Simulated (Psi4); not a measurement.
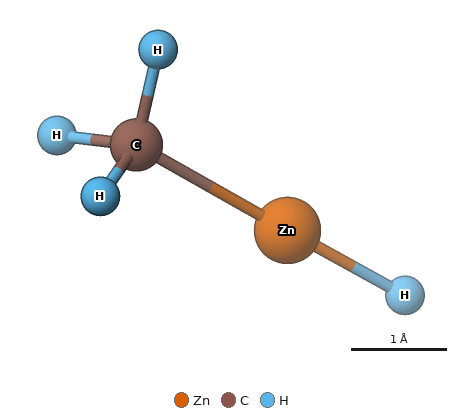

The input geometry (ball-and-stick view, seen at an oblique angle). Sticks mark near contacts.

Run report: CH4Zn, property calculation

System: CH4Zn.
Method: PW6B95/6-31G, RKS, dispersion D3(BJ), ddCOSMO solvent dichloromethane (Psi4 1.11).

The run did not end well. The geometry comes from this level: GFN2-xTB.

## Input file (ch4zn.py)
```python
import psi4

psi4.set_memory(1600000000)
psi4.set_num_threads(1)
psi4.core.set_output_file('output.dat', False)

molecule = psi4.geometry("""
Zn    -0.02643727     0.02413180    -2.43699081
C      0.00402512     0.00100155     1.35585960
H     -0.82359934     1.69446072     2.17207010
H      1.90567541    -0.13426504     2.12025381
H     -1.04326110    -1.58432749     2.13830070
H     -0.01638393    -0.00102045    -5.34951230
units au
symmetry c1
""")

options = {'basis': '6-31G', 'reference': 'rks', 'scf_type': 'direct', 'dft_nuclear_scheme': 'stratmann', 'soscf': True, 'dft_pruning_scheme': 'robust', 'ddx': True, 'ddx_model': 'cosmo', 'ddx_solvent': 'dichloromethane', 'ddx_radii_set': 'uff'}
psi4.set_options(options)

e, wfn = psi4.energy("pw6b95-d3bj", molecule=molecule, return_wfn=True)
psi4.oeprop(wfn, "QUADRUPOLE", "LOWDIN_CHARGES", "MULTIPOLE(3)", "MULLIKEN_CHARGES", "DIPOLE")
print('E =', round(e, 9))
for k, v in sorted(psi4.core.scalar_variables().items()):
    print(f'{k:45s} {v:18.10f}')
```

Run as:
```bash
python ch4zn.py
```

## The program's output
```
PCM or DDX continuum solvation does not make use of molecular symmetry: further calculations in C1 point group.

   => Loading Basis Set <=

    Name: 6-31G
    Role: ORBITAL
    Keyword: BASIS

   => PW6B95-D3(BJ): Empirical Dispersion <=

        s6 =       1.000000
        s8 =       0.725700
        a1 =       0.207600
        a2 =       6.375000

         ---------------------------------------------------------
                                   SCF
                              RKS Reference
                        1 Threads,   1525 MiB Core
         ---------------------------------------------------------

  ==> Geometry <==

    Molecular point group: c1
    Full point group: C1

    Geometry (in Bohr), charge = 0, multiplicity = 1:

       Center              X                  Y                   Z               Mass
    ------------   -----------------  -----------------  -----------------  -----------------
         ZN          -0.006187207078     0.005004907364    -0.705699178566    63.929142010000
         C            0.024275182922    -0.018125342636     3.087151231434    12.000000000000
         H           -0.803349277078     1.675333827364     3.903361731434     1.007825032230
         H            1.925925472922    -0.153391932636     3.851545441434     1.007825032230
         H           -1.023011037078    -1.603454382636     3.869592331434     1.007825032230
         H            0.003866132922    -0.020147342636    -3.618220668566     1.007825032230

  Running in c1 symmetry.

  Rotational constants: A =      5.53029  B =      0.28632  C =      0.28632 [cm^-1]
  Rotational constants: A = 165793.84684  B =   8583.66269  C =   8583.58261 [MHz]
  Nuclear repulsion =   86.865248056629056

  Charge       = 0
  Multiplicity = 1
  Electrons    = 40
  Nalpha       = 20
  Nbeta        = 20

  ==> Algorithm <==

  SCF Algorithm Type is DIRECT.
  DIIS enabled.
  MOM disabled.
  Fractional occupation disabled.
  Guess Type is SAD.
  Energy threshold   = 1.00e-06
  Density threshold  = 1.00e-06
  Integral threshold = 1.00e-12

  ==> Primary Basis <==

  Basis Set: 6-31G
    Blend: 6-31G
    Number of shells: 24
    Number of basis functions: 46
    Number of Cartesian functions: 46
    Spherical Harmonics?: false
    Max angular momentum: 2

  ==> DFT Potential <==

   => LibXC <=

    Version 7.1.2

   => Composite Functional: PW6B95-D3BJ2B <=

    PW6B95 Hybrid Meta-GGA XC Functional

    Deriv               =              1
    GGA                 =           TRUE
    Meta                =           TRUE

    Exchange Hybrid     =           TRUE
    MP2 Hybrid          =          FALSE

   => Exchange Functionals <=

    0.7200   XC_GGA_X_MPW91

   => Exact (HF) Exchange <=

    0.2800               HF

   => Correlation Functionals <=

    1.0000   XC_MGGA_C_BC95

   => LibXC Density Thresholds  <==

    XC_MGGA_C_BC95:  1.00E-14
    XC_GGA_X_MPW91:  1.00E-15

   => Molecular Quadrature <=

    Radial Scheme          =       TREUTLER
    Pruning Scheme         =         ROBUST
    Pruning Type           =         REGION
    Nuclear Scheme         =      STRATMANN

    Blocking Scheme        =         OCTREE
    BS radius alpha        =              1
    Pruning alpha          =              1
    Radial Points          =             75
    Spherical Points       =            302
    Total Points           =          81015
    Total Blocks           =            708
    Max Points             =            256
    Max Functions          =             46
    Weights Tolerance      =       1.00E-15

   => Loading Basis Set <=

    Name: (6-31G AUX)
    Role: JKFIT
    Keyword: DF_BASIS_SCF

  +----------------------------------------------------------------+
  |                                                                |
  |                        888      888 Y8b    d8Y                 |
  |                        888      888  Y8b  d8Y                  |
  |                        888      888   Y8888Y                   |
  |                    .d88888  .d88888    Y88Y                    |
  |                   d88  888 d88  888    d88b                    |
  |                   888  888 888  888   d8888b                   |
  |                   Y88b 888 Y88b 888  d8Y  Y8b                  |
  |                     Y88888   Y88888 d8Y    Y8b                 |
  |                                                                |
  |                              |
  |                         Version: 0.7.0                         |
  |                                                                |
  +----------------------------------------------------------------+
    enable_fmm              = True
    eta                     = 0.1
    fmm_local_lmax          = 6
    fmm_multipole_lmax      = 9
    incore                  = False
    jacobi_n_diis           = 20
    lmax                    = 9
    logfile                 =
    maxiter                 = 100
    n_lebedev               = 302
    n_proc                  = 1
    shift                   = -1.0
    solvent_kappa           = 0.0
    solvent_epsilon         = 8.93
    solvent_epsilon_optical = None
    tol                     = 1e-08

    DDX numerical integration setup:

    dft_block_scheme     = ATOMIC
    dft_nuclear_scheme   = BECKE
    dft_pruning_scheme   = ROBUST
    dft_radial_points    = 35
    dft_radial_scheme    = BECKE
    dft_spherical_points = 110

    Cavity sphere setup (in Angstrom):

    Charge       X            Y            Z          Radius
    ------   ----------   ----------   ----------   ----------
     30.00    -0.003274     0.002648    -0.373440     1.519650
      6.00     0.012846    -0.009592     1.633650     2.118050
      1.00    -0.425114     0.886548     2.065570     1.587300
      1.00     1.019156    -0.081172     2.038150     1.587300
      1.00    -0.541354    -0.848512     2.047700     1.587300
      1.00     0.002046    -0.010662    -1.914680     1.587300

    Cavity sphere setup (in Bohr):

    Charge       X            Y            Z          Radius
    ------   ----------   ----------   ----------   ----------
     30.00    -0.006187     0.005005    -0.705699     2.871722
      6.00     0.024275    -0.018125     3.087151     4.002534
      1.00    -0.803349     1.675334     3.903362     2.999562
      1.00     1.925925    -0.153392     3.851545     2.999562
      1.00    -1.023011    -1.603454     3.869592     2.999562
      1.00     0.003866    -0.020147    -3.618221     2.999562

  Starting with a DF guess...

  ==> Integral Setup <==

  DFHelper Memory: AOs need 0.012 GiB; user supplied 0.910 GiB.
  SCF_SUBTYPE=INCORE selected. In-core MEM_DF algorithm will be used.
  Using in-core AOs.

  ==> MemDFJK: Density-Fitted J/K Matrices <==

    J tasked:                   Yes
    K tasked:                   Yes
    wK tasked:                   No
    Memory [MiB]:               931
    Algorithm:                 Core
    Schwarz Cutoff:           1E-12
    Mask sparsity (%):       0.4726
    Fitting Condition:        1E-10

   => Auxiliary Basis Set <=

  Basis Set: (6-31G AUX)
    Blend: CC-PVDZ-JKFIT + DEF2-UNIVERSAL-JKFIT
    Number of shells: 118
    Number of basis functions: 558
    Number of Cartesian functions: 558
    Spherical Harmonics?: false
    Max angular momentum: 6

  Cached 100.0% of DFT collocation blocks in 0.208 [GiB].

  Minimum eigenvalue in the overlap matrix is 1.0828837691E-03.
  Reciprocal condition number of the overlap matrix is 2.2141063570E-04.
    Using symmetric orthogonalization.

  ==> Pre-Iterations <==

  SCF Guess: Superposition of Atomic Densities via on-the-fly atomic UHF (no occupation information).

   -------------------------
    Irrep   Nso     Nmo
   -------------------------
     A         46      46
   -------------------------
    Total      46      46
   -------------------------

  ==> Iterations <==

                           Total Energy        Delta E     RMS |[F,P]|

   @DF-RKS iter SAD: -1817.11748501687953   -1.81712e+03   0.00000e+00
   @DF-RKS iter   1: -1818.28244116021915   -1.16496e+00   6.63231e-02 ADIIS/DIIS
   @DF-RKS iter   2: -1772.82958684843902    4.54529e+01   1.79279e-01 ADIIS
   @DF-RKS iter   3: -1819.16460654096159   -4.63350e+01   5.96954e-02 ADIIS/DIIS
   @DF-RKS iter   4: -1820.49904183400668   -1.33444e+00   6.57182e-03 ADIIS/DIIS
```

## Standard output
```
Traceback (most recent call last):
  [frames left out]
RuntimeError:
Fatal Error: Vx: RKS does not support rotated V builds for MGGA's
```

## What the run reported

- outcome: ended with an error
- hardware: 1 thread of AMD EPYC (Zen 5), 64 GiB of memory available, shared host
- wall time: 4.8 s
- peak memory: 0.46 GiB

## Diagnosis

Settings chosen away from the usual ones: dft_nuclear_scheme set to stratmann; soscf set to true; dft_pruning_scheme set to robust. The run ended with an error: “Fatal Error: Vx: RKS does not support rotated V builds for MGGA's”
